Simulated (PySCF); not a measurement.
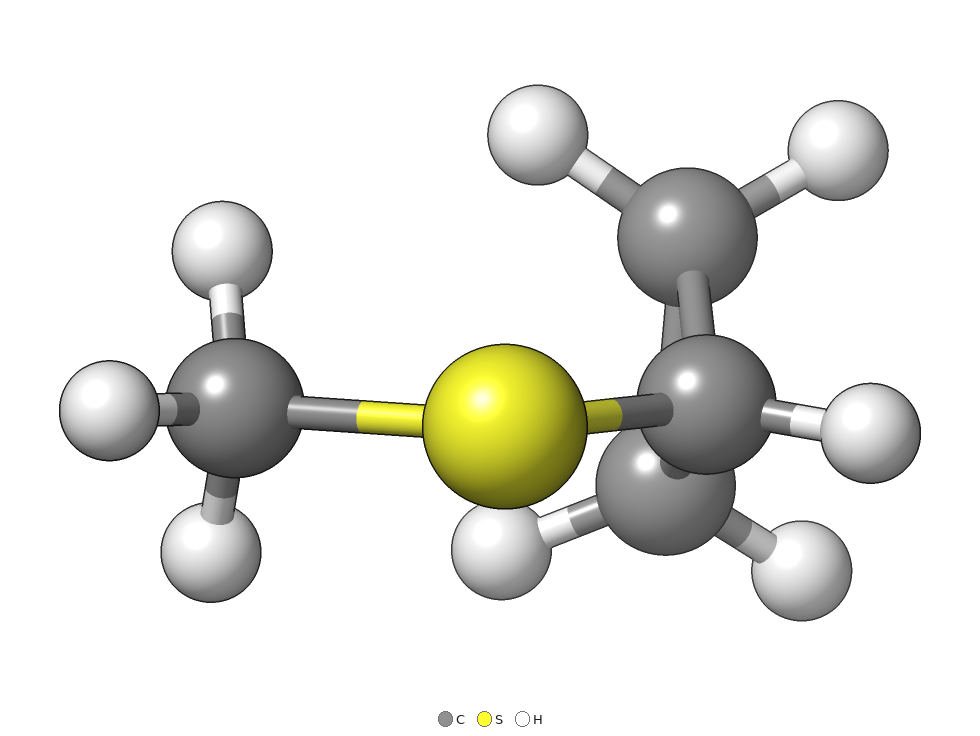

Geometry: an end point of a reaction path computed with GFN2-xTB. Properties computed with PBE0/pcSseg-1, gas phase (PySCF 2.14.0).

Predict the main results.

The species is C4H8S (`CSC1CC1`).
- dipole moment: 1.68 D
- HOMO energy (Kohn–Sham orbital): −6.05 eV
- LUMO energy (Kohn–Sham orbital): 1.11 eV
- HOMO–LUMO gap: 7.16 eV

Cost: the PBE0/pcSseg-1 NMR shielding run behind this (13 atoms in its input) took 8.8 s of wall time on one thread of Intel Xeon Platinum 8375C, with a peak memory of 0.65 GiB. The host was shared with other jobs.
